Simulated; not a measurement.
# Run report: MoTeS, single-point calculation

MoTeS (slab, 6 atoms in the cell), computed with DFT PBE+D3(BJ), scalar-relativistic, plane waves, PAW, no spin polarisation.

Figures and captions count atoms from 1; the log counts them from 0 in places.

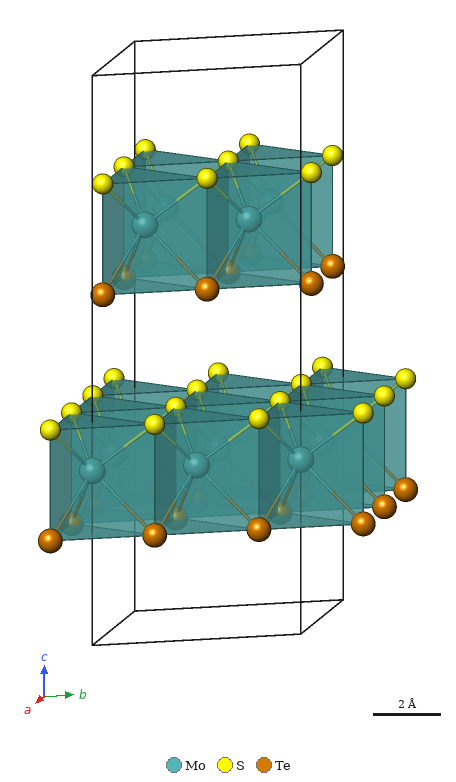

Figure 1. The input geometry (polyhedral view of the 2 × 2 repeat of the cell, with the vacuum cut short, seen slightly off an axis; polyhedra are completed across the faces of the cell).

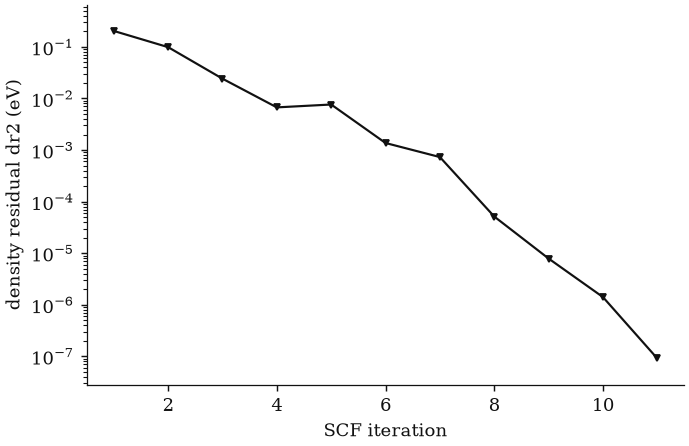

Figure 2. Convergence of the self-consistent field: density residual dr2 against the SCF iteration. The residual falls almost steadily, with no more than small rises.

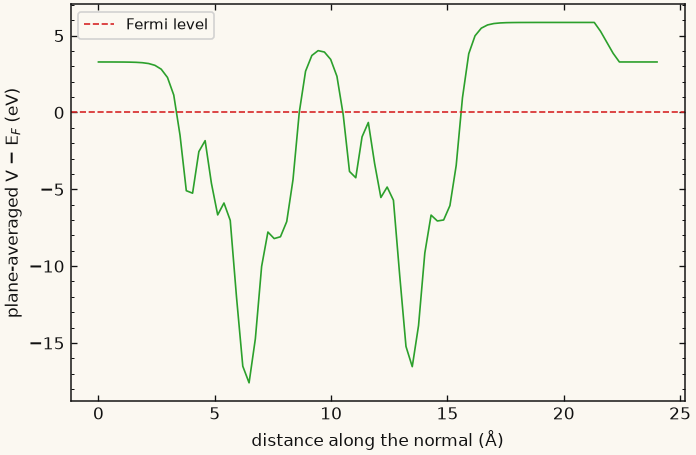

Figure 3. Plane average of the electrostatic potential energy of an electron across the cell, from the Fermi level. The vacuum level lies 5.86 eV above the Fermi level on the upper side and 3.29 eV on the lower.

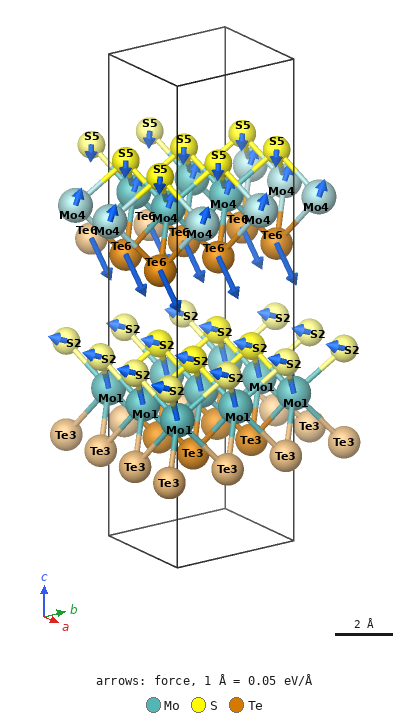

Figure 4. Forces on the atoms as blue arrows (ball-and-stick view of the 2 × 2 repeat of the cell, with the vacuum cut short, seen slightly off an axis; neighbours outside the cell are drawn fainter; atoms are numbered from 1 in the order of the input). The largest act on Te6 (0.09 eV/Å); Mo1 (0.06 eV/Å); S2 (0.04 eV/Å); Mo4 (0.03 eV/Å), among others. The geometry is not a stationary point of this energy.

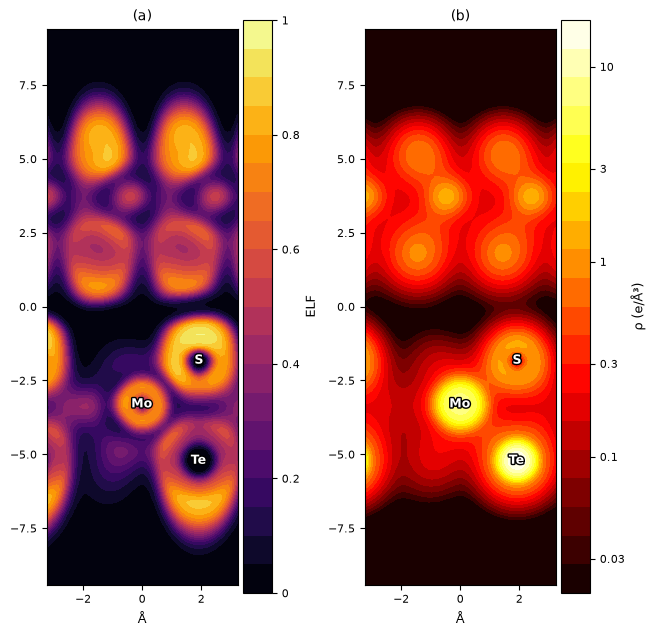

Figure 5. (a) ELF; (b) valence electron density on the (110) plane of the calculation cell, a cut from vacuum to vacuum. The section cuts through Mo, S and Te sites. Mo–S (2.42 Å): ρ at the midpoint is about 0.58 e/Å³; the ELF is about 0.45 at the midpoint. Te–Mo (2.71 Å): ρ at the midpoint is about 0.46 e/Å³; the ELF is about 0.55 at the midpoint. The density dies away to nearly zero in the vacuum. The strong features right at Mo lie inside the PAW spheres (semicore, d or f shells) and say nothing about bonding. Core electrons are frozen (PAW), so the fields are smoothed inside the atomic spheres.

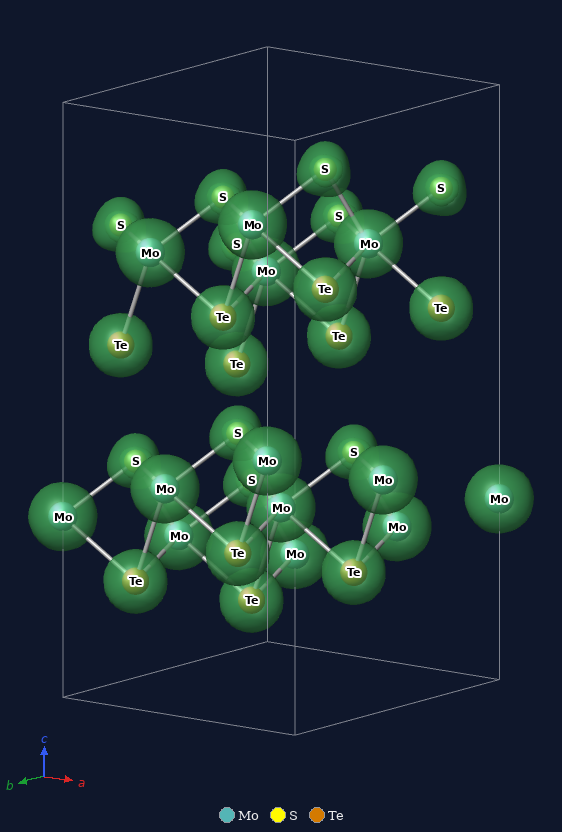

Figure 6. Isosurface of the valence pseudo-density at 1 e/Å³ (green), seen at an oblique angle. Sticks mark near contacts. At this value the density breaks into separate islands; it holds about 60 % of the electrons treated as valence (semicore included). It is pinched off along the Mo–S (2.42 Å) and Te–Mo (2.71 Å) contacts. On the grid the lowest density along these lines, outside the cores, is 0.58 e/Å³ (Mo–S, 2.42 Å) and 0.46 e/Å³ (Te–Mo, 2.71 Å).

These pictures come from the run below.

## The input
```yaml
crystal:
  lattice:
    - [3.3271966198, 0.0, 0.0]
    - [-1.6635983099, 2.8814367961, 0.0]
    - [0.0, 0.0, 24.2792224361]
  atoms:
    - { symbol: Mo, position: [0.0, 0.0, 0.2640429661] }
    - { symbol: S, position: [0.3333333333, 0.6666666667, 0.324953208] }
    - { symbol: Te, position: [0.3333333333, 0.6666666667, 0.1853436621] }
    - { symbol: Mo, position: [0.1666666667, 0.3333333333, 0.5535749409] }
    - { symbol: S, position: [0.5, 1.0, 0.6144851828] }
    - { symbol: Te, position: [0.5, 1.0, 0.4748756369] }
basis:
  ecutwfc: 420
kpoints:
  mp_grid: { grid: [9, 9, 1] }
hamiltonian:
  xc: pbe
  dispersion: d3bj
scf:
  occupations: { method: gaussian, width: 0.05 }
output:
  forces: true
  eigenvalues: true
  write_density: true
  write_potential: true
  elf: true
  volumetric_format: npy
efield:
  axis: 3
  dipole_correction: true
  ramp_width: 0.04
```

Launched with:
```bash
dft run input.yaml --threads 1 --pin off --max-ram 3072MiB --backend cpu --events-out ev --progress --plain --runs-dir out
```

## Log
```
Engine: dft, x86_64-unknown-linux-gnu
Pseudopotentials: kind: paw
Pseudopotential: Mo, paw, valence charge 14, recommended cutoff 420 eV (normal), Mo.paw
Pseudopotential: S, paw, valence charge 6, recommended cutoff 420 eV (normal), S.paw
Pseudopotential: Te, paw, valence charge 16, recommended cutoff 420 eV (normal), Te.paw
Functional definition: PBE
  parameter kappa = 0.804
  parameter beta = 0.06672455060314922
  exchange = pbe_x(kappa = kappa, mu = beta*pi^2/3)
  correlation = pbe_c(beta = beta)
Crystal: 6 atoms, lattice volume = 232.767 Å³
Basis set: ecut = 420 eV, 4593 PW (Γ), exchange–correlation on 48×48×360 points (8 copies of the dense FFT grid, shifted against one another)
Bands: 44, of which v1, the nominal top of the filled ones, is band 36 counted from 1 (35 counted from 0)
Symmetry: 2 space group operations
Space group: Cm (ITA 8), of the structure as read, at distance tolerance 6.2e-5 Å
k-points: 25 of 81 (time reversal used)
Non-local potential: Mo, projectors of the file, l = 0: 3, l = 1: 2, l = 2: 2, l = 3: 1
Non-local potential: S, projectors of the file, l = 0: 2, l = 1: 2, l = 2: 2
Non-local potential: Te, projectors of the file, l = 0: 2, l = 1: 2, l = 2: 2, l = 3: 2
PAW form: soft (Blöchl's): semilocal exchange-correlation on the pseudo side does not see the compensation charge
PAW one-centre angular grid: Mo, 590 points (default); XC on 64 Gauss nodes
PAW one-centre angular grid: S, 110 points (default); XC on 64 Gauss nodes
PAW one-centre angular grid: Te, 590 points (default); XC on 64 Gauss nodes
Initial density: superposition of atomic densities (neutral atoms: chi_scale 0, normalization atom), corrected by the library's trained network
Initial wavefunctions: pseudopotential atomic-orbital guess
Functional: x = pbe(κ = 0.804, μ = 0.2195149727645171), c = pbe(β = 0.06672455060314922)
SCF iter   1: F=—  HF=-25681.573562 eV  |F-HF|=—  |Δ(HF+E_count)|=         —  Δρ=4.46e-3  dr2=2.04e-1  ethr=1.77e-3  p=-0.060 e·Å  D=-4.63e-2 V/Å  ΔV_dip=1.13 eV  dr2_dipole=8.89e-2  V_vac-E_F(+/−)=5.13/4.00 eV  ⟨swp⟩=11.5  Hψ=5286  notcnv=0
efield: sawtooth ramp at fractional position 0.8799 (placed from the atoms, in the widest stretch of the axis that holds none; the zero of the levels goes with the place), width 0.0400; the density the first Hamiltonian is built on has a dipole p = -0.060 e·Å; the dipole correction subtracts the counter field D = -4.63e-2 V/Å, which shifts the + side's vacuum level by +1.13 eV against the − side's; the planar-averaged density in the ramp window peaks in size at 1.2e-4 e/Å³
preconditioner: auto → Resta (q_TF=auto, 2.244 Å⁻¹)  ε∞=4.9  [insulator: Δε(μ)=1.014 eV  Ē_g=7.421 eV  σ=0.050 eV  W_gap=1.00  n_scr=46 (ndim 8)  ℏωp=14.6 eV  f_vac=0.438  D(μ)=0.00/eV (n_scr^D=0)  ε∞_Penn≈4.9  vacuum switching on, ρ_ref=4.0e-3 e/Å³]
SCF iter   2: F=—  HF=-25681.555998 eV  |F-HF|=—  |Δ(HF+E_count)|=   1.76e-2  Δρ=3.45e-3  dr2=9.89e-2  ethr=2.83e-4  p=-0.113 e·Å  D=-8.82e-2 V/Å  ΔV_dip=2.14 eV  dr2_dipole=9.36e-4  V_vac-E_F(+/−)=5.71/3.57 eV  ⟨swp⟩=3.1  Hψ=1678  notcnv=0  defer=36
SCF iter   3: F=—  HF=-25681.547023 eV  |F-HF|=—  |Δ(HF+E_count)|=   8.98e-3  Δρ=1.64e-3  dr2=2.42e-2  ethr=1.37e-4  p=-0.111 e·Å  D=-8.61e-2 V/Å  ΔV_dip=2.09 eV  dr2_dipole=8.13e-3  V_vac-E_F(+/−)=5.65/3.56 eV  ⟨swp⟩=2.2  Hψ=1436  notcnv=0  defer=37
SCF iter   4: F=—  HF=-25681.543558 eV  |F-HF|=—  |Δ(HF+E_count)|=   3.47e-3  Δρ=9.39e-4  dr2=6.72e-3  ethr=3.36e-5  p=-0.125 e·Å  D=-9.75e-2 V/Å  ΔV_dip=2.37 eV  dr2_dipole=2.69e-3  V_vac-E_F(+/−)=5.76/3.40 eV  ⟨swp⟩=2.0  Hψ=1431  notcnv=0  defer=37
SCF iter   5: F=—  HF=-25681.542766 eV  |F-HF|=—  |Δ(HF+E_count)|=   7.92e-4  Δρ=5.70e-4  dr2=7.64e-3  ethr=9.33e-6  p=-0.138 e·Å  D=-1.07e-1 V/Å  ΔV_dip=2.61 eV  dr2_dipole=4.75e-3  V_vac-E_F(+/−)=5.90/3.29 eV  ⟨swp⟩=2.2  Hψ=1587  notcnv=0  defer=28
SCF iter   6: F=—  HF=-25681.542582 eV  |F-HF|=—  |Δ(HF+E_count)|=   1.83e-4  Δρ=3.28e-4  dr2=1.37e-3  ethr=9.33e-6  p=-0.134 e·Å  D=-1.04e-1 V/Å  ΔV_dip=2.53 eV  dr2_dipole=4.31e-4  V_vac-E_F(+/−)=5.85/3.32 eV  ⟨swp⟩=1.4  Hψ=1079  notcnv=0  defer=28
SCF iter   7: F=—  HF=-25681.542528 eV  |F-HF|=—  |Δ(HF+E_count)|=   5.43e-5  Δρ=2.03e-4  dr2=7.31e-4  ethr=1.90e-6  p=-0.134 e·Å  D=-1.04e-1 V/Å  ΔV_dip=2.54 eV  dr2_dipole=3.24e-4  V_vac-E_F(+/−)=5.85/3.31 eV  ⟨swp⟩=1.5  Hψ=1167  notcnv=0  defer=28
SCF iter   8: F=—  HF=-25681.542473 eV  |F-HF|=—  |Δ(HF+E_count)|=   5.47e-5  Δρ=5.48e-5  dr2=5.14e-5  ethr=1.02e-6  p=-0.136 e·Å  D=-1.05e-1 V/Å  ΔV_dip=2.56 eV  dr2_dipole=3.12e-5  V_vac-E_F(+/−)=5.85/3.30 eV  ⟨swp⟩=1.8  Hψ=1130  notcnv=0  defer=28
SCF iter   9: F=—  HF=-25681.542552 eV  |F-HF|=—  |Δ(HF+E_count)|=   7.90e-5  Δρ=3.60e-5  dr2=7.88e-6  ethr=7.13e-8  p=-0.136 e·Å  D=-1.06e-1 V/Å  ΔV_dip=2.57 eV  dr2_dipole=6.99e-7  V_vac-E_F(+/−)=5.86/3.29 eV  ⟨swp⟩=2.0  Hψ=1358  notcnv=0  defer=28
SCF iter  10: F=—  HF=-25681.542553 eV  |F-HF|=—  |Δ(HF+E_count)|=   2.44e-7  Δρ=1.30e-5  dr2=1.41e-6  ethr=1.09e-8  p=-0.136 e·Å  D=-1.06e-1 V/Å  ΔV_dip=2.57 eV  dr2_dipole=7.34e-7  V_vac-E_F(+/−)=5.86/3.29 eV  ⟨swp⟩=2.0  Hψ=1372  notcnv=0  defer=28
SCF iter  11: F=-25681.542553 eV  HF=-25681.542553 eV  |F-HF|=1.66e-8  |Δ(HF+E_count)|=   2.53e-7  Δρ=4.76e-6  dr2=9.11e-8  ethr=1.39e-10  p=-0.136 e·Å  D=-1.06e-1 V/Å  ΔV_dip=2.57 eV  dr2_dipole=2.08e-9  V_vac-E_F(+/−)=5.86/3.29 eV  ⟨swp⟩=17.4  Hψ=9416  notcnv=0
SCF 1 converged in 11 iterations: F = -25681.542553 eV  dr2 = 9.11e-8
  greatest PAW one-centre occupation: 0.998 electrons in one spin orbital (limit 2), on the Mo atom at site 3 (counted from 0), in its partial waves of l = 0
WARN: The output density's exchange-correlation potential varies sharply where the density is thin. Do not read a vacuum level from v_tot or v_xc, or from such a field of the output density. On a cell that repeats whose density bears no net charge and no dipole along the vacuum's axis use v_es (v_loc + v_h of the components); under efield.dipole_correction with no amplitude use v_es + v_field, which holds any external_charges[].barrier, or the levels of the report's work_function block, which leave it out; under a non-zero efield.amplitude the vacuum is tilted and has no level; on a cell that repeats and bears such a dipole with no correction it is tilted too, and efield.dipole_correction with no amplitude gives each side of its ramp a level where efield: is served; in a cell that repeats whose density bears a net charge (total_charge, or a fill off its count) it is curved and has none; of a slab under crystal.periodic whose density bears no net charge use v_es, which has a level on each side, short of where the two are joined; of another it falls or rises all the way out and has none; of a slab beside external_charges read slab_vacuum_level instead, which it has where they leave it neutral. The grid or the basis barely resolves most such structure, and the values can differ between equally converged runs; as a rule a tighter scf.convergence.dr2_threshold does not remove it. Where the density itself ripples (under the LDA too) a higher basis.ecutwfc lessens it. The files hold the spikes' plane waves up to the density's cutoff. Files: v_tot_of_output_density and the like, and their columns of v_z.tsv (output.write_potential); v_xc_of_output_density and the like, and their columns of v_comp_z.tsv (output.write_potential_components). Measured: with its Gaussian average of σ = 0.25 Å subtracted twice, the exchange-correlation potential is over 0.1 eV at 3 of the grid points where the equally averaged density (valence and model cores) is under 1e-3 e/Å³, and 0.132 eV at the most among them, at an averaged density of 2.1e-8 e/Å³. See output.write_potential in the manual, Limitations
SCF converged after 11 iterations
Free energy (F): -25681.542553 eV
Harris-Foulkes:  -25681.542553 eV  (|F-HF|=1.66e-8)
Internal energy: -25681.541823 eV  (E = F + TS)
E sigma→0 (E₀):  -25681.542188 eV
Entropy (-TS):   -0.000730 eV (-0.122 meV/atom)
Fermi energy:    4.690847 eV
Dipole field:    D = -0.105932 V/Å  (p = -0.136266 e·Å, saw-weighted, corrected)
Work function:   Φ+ = 5.8570 eV   Φ− = 3.2850 eV
Levels:          The Fermi level and band energies are counted from a zero that moves with the ramp; work functions are not
--- Per-component energies (eV) ---
  E_band       = -1280.694923
  E_kinetic    = 1460.633357
  E_local      = -48778.495687  (includes V_loc(G=0)·N_el)
  E_nonlocal   = -277.167742
  E_hartree    = 24109.537688
  E_xc         = -811.394119
  E_vxc        = -843.426643  (∫ρ·V_xc dr)
  E_paw        = -16928.421229  (= ΣΔE_a)
  E_vpaw       = -1058.363177  (= ΣTr[D̂ρ^β])
  E_aug_tail   = -0.000296  (compensation charges beyond the density's cutoff)
  E_efield     = 0.007217  (sawtooth field / dipole correction)
  E_vefield    = -2.935715  (∫n·V_field dr)
  E_ewald      = 15546.206833
  E_disp       = -2.447844  (pairwise vdW)
  E_smearing   = -0.000730  (= −TS)
  E_closure    = -0.000000  (closes the sum)
  Σ components = -25681.542553   (vs F -25681.542553, Δ=0.00e0)
--- Forces (eV/Å), atoms counted from 1 ---
  atom   1  Mo     0.00000000    -0.01294305     0.05972668
  atom   2  S      0.00000000    -0.03564841     0.01049316
  atom   3  Te    -0.00000000     0.00065885     0.00931775
  atom   4  Mo     0.00000000     0.01151119     0.03223826
  atom   5  S      0.00000000    -0.00167386    -0.03255141
  atom   6  Te     0.00000000     0.03809117    -0.07925838
  max |Σ_I F_I| component: 3.39e-5 eV/Å
--- Band table (eV; the first three rows and the last of 25) ---
  k-point 0: bands = ["-57.3582", "-56.2574", "-33.3266", "-33.3265", "-33.2397", "-33.2395", "-33.2285", "-32.2180", "-32.2176", "-32.1333", "-32.1327", "-32.1226", "-31.5297", "-31.3295", "-31.3290", "-30.4284", "-30.2279", "-30.2272", "-10.1739", "-9.1400", "-9.0341", "-7.9984", "-2.0315", "-0.8482", "0.8600", "0.8601", "0.8855", "1.9751", "1.9756", "2.0666", "2.6239", "2.6247", "3.7184", "3.7311", "3.7443", "4.6634", "6.1307", "6.1313", "7.2574", "7.2578", "7.2871", "7.2875", "7.3524", "8.3918"]
  k-point 1: bands = ["-57.3558", "-56.2550", "-33.3273", "-33.3217", "-33.2430", "-33.2405", "-33.2263", "-32.2183", "-32.2132", "-32.1365", "-32.1337", "-32.1203", "-31.5214", "-31.3576", "-31.3352", "-30.4200", "-30.2561", "-30.2334", "-10.0024", "-9.0162", "-8.8682", "-7.8839", "-1.8367", "-0.6608", "0.3359", "0.9263", "1.0652", "1.4966", "2.0428", "2.2292", "2.3666", "2.4895", "3.3433", "3.5950", "3.7441", "4.5936", "5.9430", "6.1959", "6.2893", "7.0465", "7.0750", "7.3226", "7.4130", "7.6145"]
  k-point 2: bands = ["-57.3497", "-56.2489", "-33.3294", "-33.3094", "-33.2508", "-33.2428", "-33.2205", "-32.2204", "-32.2009", "-32.1444", "-32.1360", "-32.1145", "-31.5005", "-31.4281", "-31.3507", "-30.3991", "-30.3265", "-30.2488", "-9.5558", "-8.6492", "-8.4225", "-7.5302", "-1.3856", "-0.3776", "-0.1715", "0.6247", "0.8602", "0.9379", "1.7603", "1.8425", "2.0573", "2.4259", "2.7927", "3.2110", "3.5304", "4.1599", "5.0652", "5.8787", "6.0155", "6.3674", "6.9936", "7.1002", "7.2433", "8.2116"]
  k-point 24: bands = ["-57.3398", "-56.2390", "-33.3245", "-33.2979", "-33.2597", "-33.2499", "-33.2114", "-32.2162", "-32.1889", "-32.1526", "-32.1435", "-32.1054", "-31.5122", "-31.4657", "-31.4066", "-30.4103", "-30.3643", "-30.3050", "-8.8644", "-7.7274", "-7.6291", "-6.5229", "-1.4139", "-0.8563", "-0.2977", "-0.2009", "0.2086", "0.2842", "0.9527", "0.9901", "1.4109", "1.8784", "2.1019", "2.9476", "3.0509", "4.0769", "4.7914", "5.5092", "5.8223", "6.2706", "6.6133", "7.2318", "7.2731", "8.4314"]
```

## Key numbers

- outcome: converged
- electrons treated: 72
- free energy: −25681.5426 eV
- work function, top face: 5.86 eV
- work function, bottom face: 3.29 eV
- Fermi energy: 4.691 eV
- gap on the k-point mesh: 0.07 eV
- work function (upper face): 5.86 eV
- largest force (length of the vector): 0.088 eV/Å
- hardware: 1 thread of Intel Xeon @ 2.90GHz (Ice Lake), 32 GiB of memory available, shared host
- wall time: 26 s
- peak memory: 0.6 GiB

The program warns: the exchange-correlation potential is rough where the density is thin.
